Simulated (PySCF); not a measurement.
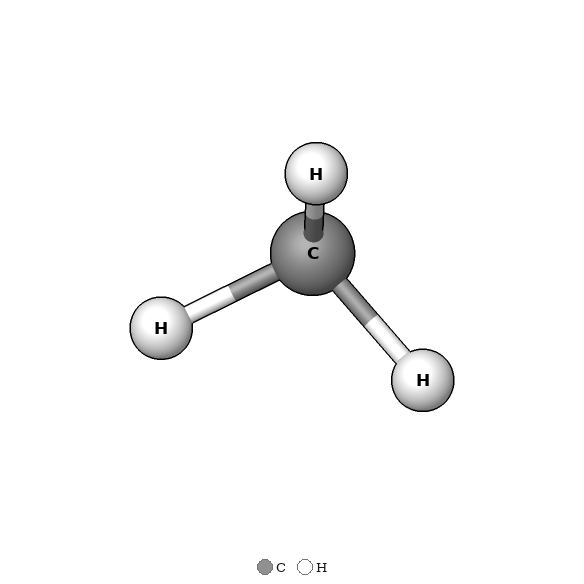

State: charge −1, singlet. Harmonic vibrations computed with RKS-based PBE0, C def2-TZVPD, H def2-TZVPD; non-relativistic; density fitting (PySCF 2.14.0) at a stationary point of the same level.

How many imaginary frequencies does it have?

A minimum: no imaginary frequency, and the lowest mode lies at 977 cm⁻¹.

How many vibrational modes are there, and where do they lie?

6 modes: 977, 1423, 1423, 2858, 2926, 2926 cm⁻¹.

Cost: the PySCF run behind this (4 atoms in its input) took 7.1 s of wall time on 2 threads of Arm Neoverse V1. The host was shared, so the time is rough.
